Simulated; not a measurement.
Ag2SnAs2: single-point calculation

- system: Ag2SnAs2 (5 atoms in the cell)
- method: DFT, r2SCAN+rVV10, plane waves, PAW, no spin polarisation

The structure was built on a prototype by a generator; it need not be a known phase. The geometry comes from this level: r2scan-rvv10. Figures and captions count atoms from 1; the log counts them from 0 in places.

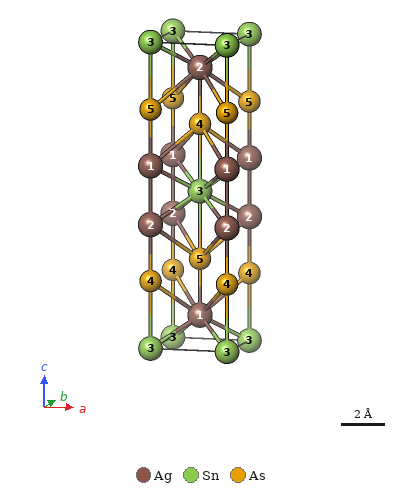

Fig. 1: The structure as given in the input (ball-and-stick view of the cell 2 times as large as that of the calculation, set on its symmetry axes, seen slightly off an axis; atoms are numbered from 1 in the order of the input). An atom can appear more than once, as a periodic image.

**Input file**
```yaml
crystal:
  lattice:
    - [-1.8742802255, 1.8742802255, 7.2831256977]
    - [1.8742802255, -1.8742802255, 7.2831256977]
    - [1.8742802255, 1.8742802255, -7.2831256977]
  atoms:
    - { symbol: Ag, position: [0.5958428303, 0.5958428303, 0.0] }
    - { symbol: Ag, position: [0.4041571697, 0.4041571697, 0.0] }
    - { symbol: Sn, position: [0.0, 0.0, 0.0] }
    - { symbol: As, position: [0.2199755787, 0.2199755787, 0.0] }
    - { symbol: As, position: [0.7800244213, 0.7800244213, 0.0] }
kpoints:
  mp_grid: { grid: [10, 10, 10] }
  band_path:
    path:
      - [0.0, 0.0, 0.0]
      - [0.0, 0.0, 0.5]
      - [0.25, 0.25, 0.25]
      - [0.0, 0.5, 0.0]
      - [0.5, 0.5, -0.5]
      - [0.2665566872, 0.7334433128, -0.2665566872]
      - [-0.2665566872, 0.2665566872, 0.2665566872]
      - [-0.0331133744, 0.0331133744, 0.5]
      - [0.5, 0.5, -0.0331133744]
    npoints: 1
hamiltonian:
  xc: r2scan
  dispersion: rvv10
scf:
  occupations: { method: fermi_dirac, width: 0.03 }
  n_extra_bands: 5
output:
  forces: true
  stress: true
  eigenvalues: true
```

Launch command:
```bash
dft run input.yaml --threads 2 --pin off --max-ram 2211MiB --backend cpu --events-out ev --progress --plain --runs-dir out
```

**Output**
```
basis.fft_grid_basis auto: the FFT boxes are laid along the combinations [[1, 0, 1], [0, 1, 1], [0, 0, 1]] of the cell's own vectors, 3.749, 3.749 and 7.750 Å long. The dense box has 32×32×64 points. Along the cell's own vectors, as sized, it would have 64×64×64, 4.00 times as many. Of the 16 symmetry operations that the crystal satisfies within crystal.symmetry.tolerance (time reversal apart; of a slab, those that keep its plane) the dense box along the cell's own vectors carries 16, and the one as laid loses 12 of those. basis.fft_grid_basis: typed keeps the cell's own vectors: state it where this run's energies or levels are differenced outside the engine with another run's, or held beside a run that keeps those vectors.
scf.n_extra_bands = 5 over 41 filled bands (N_el = 82.0): the run solves 46 bands
Engine: dft, aarch64-unknown-linux-gnu
Pseudopotentials: kind: paw
Pseudopotential: Ag, paw, valence charge 19, recommended cutoff 500 eV (meta_gga), Ag.paw
Pseudopotential: Sn, paw, valence charge 14, recommended cutoff 500 eV (meta_gga), Sn.paw
Pseudopotential: As, paw, valence charge 15, recommended cutoff 500 eV (meta_gga), As.paw
Functional definition: r2SCAN+rVV10
  parameter k0 = 0.174
  parameter k1 = 0.065
  parameter a1 = 4.9479
  exchange = r2scan_x(k0 = k0, k1 = k1, a1 = a1)
  correlation = r2scan_c + rvv10(11.95, 0.0093)
Crystal: 5 atoms, lattice volume = 102.340 Å³
Basis set: ecut = 500 eV, 2615 PW (Γ), FFT grids on a1+a3, a2+a3, a3, exchange–correlation on 128×128×256 points (64 copies of the dense FFT grid, shifted against one another)
Bands: 46, of which v1, the nominal top of the filled ones, is band 41 counted from 1 (40 counted from 0)
Symmetry: 16 space group operations
Space group: I4/mmm (ITA 139), of the structure as read, at distance tolerance 4.7e-5 Å
k-points: 102 of 1000
Non-local potential: Ag, projectors of the file, l = 0: 3, l = 1: 2, l = 2: 2, l = 3: 1
Non-local potential: Sn, projectors of the file, l = 0: 2, l = 1: 2, l = 2: 2, l = 3: 2
Non-local potential: As, projectors of the file, l = 0: 2, l = 1: 2, l = 2: 3, l = 3: 1
PAW form: soft (Blöchl's): semilocal exchange-correlation on the pseudo side does not see the compensation charge
rVV10 density: all electrons in the spheres
PAW frozen core: Ag, regenerated for the run's functional (the file was generated under x = pbe(κ = 0.804, μ = 0.2195149727645171), c = pbe(β = 0.06672455060314922))
PAW frozen core: Sn, regenerated for the run's functional (the file was generated under x = pbe(κ = 0.804, μ = 0.2195149727645171), c = pbe(β = 0.06672455060314922))
PAW frozen core: As, regenerated for the run's functional (the file was generated under x = pbe(κ = 0.804, μ = 0.2195149727645171), c = pbe(β = 0.06672455060314922))
PAW one-centre angular grid: Ag, 590 points (default); XC on 160 Gauss nodes
PAW one-centre angular grid: Sn, 590 points (default); XC on 249 of its mesh's 2787 points in the sphere
PAW one-centre angular grid: As, 590 points (default); XC on 160 Gauss nodes
Initial density: superposition of atomic densities (neutral atoms: chi_scale 0, normalization atom), corrected by the library's trained network
Initial wavefunctions: pseudopotential atomic-orbital guess
Functional: x = r2scan, c = r2scan + rvv10(b = 11.95, C = 0.0093); τ floored in thin density (d = 2e-4 eV/Å³)
SCF iter   1: F=—  HF=-30966.477498 eV  |F-HF|=—  |Δ(HF+E_count)|=         —  Δρ=7.46e-3  dr2=4.96e-2  dr2_τ=3.49e-3  ethr=1.77e-3  ⟨swp⟩=6.1  Hψ=16061  notcnv=0
preconditioner: auto → Kerker (q_TF=auto, 2.629 Å⁻¹)  [metal: Δε(μ)=0.012 eV  Ē_g=11.479 eV  σ=0.030 eV  W_gap=0.10  n_scr=34 (ndim 8)  ℏωp=24.9 eV  f_vac=0.000  D(μ)=1.88/eV (n_scr^D=12)]
SCF iter   2: F=—  HF=-30966.492064 eV  |F-HF|=—  |Δ(HF+E_count)|=   1.46e-2  Δρ=4.00e-3  dr2=1.27e-2  dr2_τ=1.16e-3  ethr=6.04e-5  ⟨swp⟩=2.0  Hψ=9447  notcnv=0  defer=37
SCF iter   3: F=—  HF=-30966.494084 eV  |F-HF|=—  |Δ(HF+E_count)|=   2.02e-3  Δρ=1.77e-3  dr2=3.63e-3  dr2_τ=8.11e-5  ethr=1.55e-5  ⟨swp⟩=2.0  Hψ=5380  notcnv=0  defer=37
SCF iter   4: F=—  HF=-30966.494686 eV  |F-HF|=—  |Δ(HF+E_count)|=   6.02e-4  Δρ=4.27e-4  dr2=2.83e-4  dr2_τ=6.76e-6  ethr=4.42e-6  ⟨swp⟩=2.0  Hψ=6930  notcnv=0  defer=37
SCF iter   5: F=—  HF=-30966.494729 eV  |F-HF|=—  |Δ(HF+E_count)|=   4.32e-5  Δρ=1.48e-4  dr2=4.38e-5  dr2_τ=6.83e-7  ethr=3.45e-7  ⟨swp⟩=2.0  Hψ=8023  notcnv=0  defer=37
SCF iter   6: F=—  HF=-30966.494729 eV  |F-HF|=—  |Δ(HF+E_count)|=   3.28e-7  Δρ=9.07e-5  dr2=9.99e-6  dr2_τ=4.01e-7  ethr=5.35e-8  ⟨swp⟩=2.0  Hψ=8025  notcnv=0  defer=37
SCF iter   7: F=—  HF=-30966.494728 eV  |F-HF|=—  |Δ(HF+E_count)|=   1.31e-6  Δρ=2.10e-5  dr2=8.24e-7  dr2_τ=1.55e-8  ethr=1.22e-8  ⟨swp⟩=2.0  Hψ=8043  notcnv=0  defer=37
SCF iter   8: F=-30966.494728 eV  HF=-30966.494728 eV  |F-HF|=8.10e-9  |Δ(HF+E_count)|=   1.75e-7  Δρ=7.88e-6  dr2=5.25e-8  dr2_τ=3.37e-9  ethr=1.22e-10  ⟨swp⟩=4.9  Hψ=21496  notcnv=0
SCF 1 converged in 8 iterations: F = -30966.494728 eV  dr2 = 5.25e-8
  greatest PAW one-centre occupation: 1.001 electrons in one spin orbital (limit 2), on the Ag atom at site 1 (counted from 0), in its partial waves of l = 1
NSCF: frozen V_eff on 9 k-points
SCF converged after 8 iterations
Free energy (F): -30966.494728 eV
Harris-Foulkes:  -30966.494728 eV  (|F-HF|=8.10e-9)
Internal energy: -30966.489385 eV  (E = F + TS)
E sigma→0 (E₀):  -30966.492057 eV
Entropy (-TS):   -0.005343 eV (-1.069 meV/atom)
Fermi energy:    13.290180 eV
--- Per-component energies (eV) ---
  E_band       = -1136.468183
  E_kinetic    = 1446.660335
  E_local      = -8938.672063  (includes V_loc(G=0)·N_el)
  E_nonlocal   = -1210.293982
  E_hartree    = 4542.031645
  E_xc         = -871.644594
  E_vxc        = -797.326480  (∫ρ·V_xc dr)
  E_paw        = -15697.205479  (= ΣΔE_a)
  E_vpaw       = -774.682167  (= ΣTr[D̂ρ^β])
  E_aug_tail   = 0.000110  (compensation charges beyond the density's cutoff)
  E_vtau       = 53.764629  (kinetic-family band-sum trace: ∫τ·v_τ [+ j·A + Jᵃ·Aᵃ] dr)
  E_ewald      = -10234.167240
  E_core_change = -3.198117  (= ΣΔE_core)
  E_smearing   = -0.005343  (= −TS)
  E_closure    = -0.000000  (closes the sum)
  Σ components = -30966.494728   (vs F -30966.494728, Δ=0.00e0)
--- Forces (eV/Å), atoms counted from 1 ---
  atom   1  Ag     0.00000000    -0.00000000    -0.00108418
  atom   2  Ag     0.00000000     0.00000000     0.00108418
  atom   3  Sn    -0.00000000     0.00000000     0.00000000
  atom   4  As    -0.00000000    -0.00000000    -0.03963259
  atom   5  As     0.00000000     0.00000000     0.03963259
  max |Σ_I F_I| component: 6.94e-18 eV/Å
--- Stress (GPa, compression-positive) ---
       -0.045761       0.000000       0.000000
        0.000000      -0.045761      -0.000000
        0.000000      -0.000000       0.263877
  P = ⅓ Tr σ = 0.0575 GPa (0.575 kbar)
--- Band table (eV; the first three rows and the last of 102) ---
  k-point 0: bands = ["-81.7501", "-81.7450", "-44.4358", "-44.3688", "-44.3597", "-44.3597", "-44.3536", "-44.3536", "-23.5549", "-23.5294", "-23.4873", "-23.4872", "-23.4868", "-23.4868", "-23.4820", "-23.4820", "-23.4786", "-23.4642", "-9.0914", "-9.0816", "-9.0636", "-9.0636", "-9.0534", "-1.0850", "3.5888", "4.3306", "7.3063", "7.7702", "7.7702", "7.8124", "8.0027", "8.1045", "8.2329", "8.2329", "8.3475", "8.4314", "8.6474", "10.7941", "10.7941", "13.6451", "14.6163", "14.6163", "14.8252", "16.2369", "17.7337", "17.7680"]
  k-point 1: bands = ["-81.7500", "-81.7450", "-44.4357", "-44.3687", "-44.3600", "-44.3600", "-44.3539", "-44.3539", "-23.5524", "-23.5271", "-23.4947", "-23.4917", "-23.4896", "-23.4867", "-23.4814", "-23.4759", "-23.4758", "-23.4634", "-9.0828", "-9.0782", "-9.0662", "-9.0653", "-9.0568", "-0.8859", "3.7697", "4.1632", "7.3030", "7.6680", "7.6796", "7.8435", "7.8989", "7.9606", "8.2126", "8.2414", "8.2537", "8.4008", "8.7915", "10.4860", "11.7859", "12.8244", "14.1040", "14.2262", "15.0414", "16.3334", "17.5653", "17.5684"]
  k-point 2: bands = ["-81.7500", "-81.7450", "-44.4356", "-44.3686", "-44.3607", "-44.3606", "-44.3545", "-44.3545", "-23.5450", "-23.5210", "-23.5063", "-23.4952", "-23.4941", "-23.4867", "-23.4811", "-23.4747", "-23.4689", "-23.4643", "-9.0720", "-9.0696", "-9.0695", "-9.0662", "-9.0601", "-0.3018", "3.6243", "4.2668", "7.2914", "7.5081", "7.6300", "7.6833", "7.9584", "8.0348", "8.0866", "8.2921", "8.3245", "8.3409", "8.8346", "9.9484", "11.6450", "13.0429", "13.2826", "13.6916", "14.5911", "15.7450", "17.2104", "17.5844"]
  k-point 101: bands = ["-81.7501", "-81.7451", "-44.4357", "-44.3688", "-44.3597", "-44.3597", "-44.3536", "-44.3536", "-23.5549", "-23.5294", "-23.4873", "-23.4872", "-23.4868", "-23.4868", "-23.4820", "-23.4820", "-23.4786", "-23.4642", "-9.0914", "-9.0814", "-9.0636", "-9.0636", "-9.0534", "-1.0397", "2.8461", "5.4415", "7.2425", "7.4188", "7.5877", "7.5877", "7.7974", "8.0191", "8.3511", "8.4277", "8.5879", "8.5879", "10.0543", "10.4396", "10.4396", "11.3223", "14.6623", "15.5462", "15.5462", "16.6825", "16.6825", "17.2269"]
```

**Results in brief**

| quantity | value |
| --- | --- |
| outcome | converged |
| space group (tolerance 0.01 Å) | I4/mmm (139) |
| electrons treated | 82 |
| free energy | −30966.4947 eV |
| Fermi energy | 13.290 eV |
| band gap | none (metallic) |
| pressure | 0.06 GPa |
| largest force (length of the vector) | 0.040 eV/Å |
| hardware | 2 threads of Arm Neoverse V2, 24 GiB of memory available, shared host |
| wall time | 48 s (CPU time 95 s) |
| peak memory | 0.96 GiB |
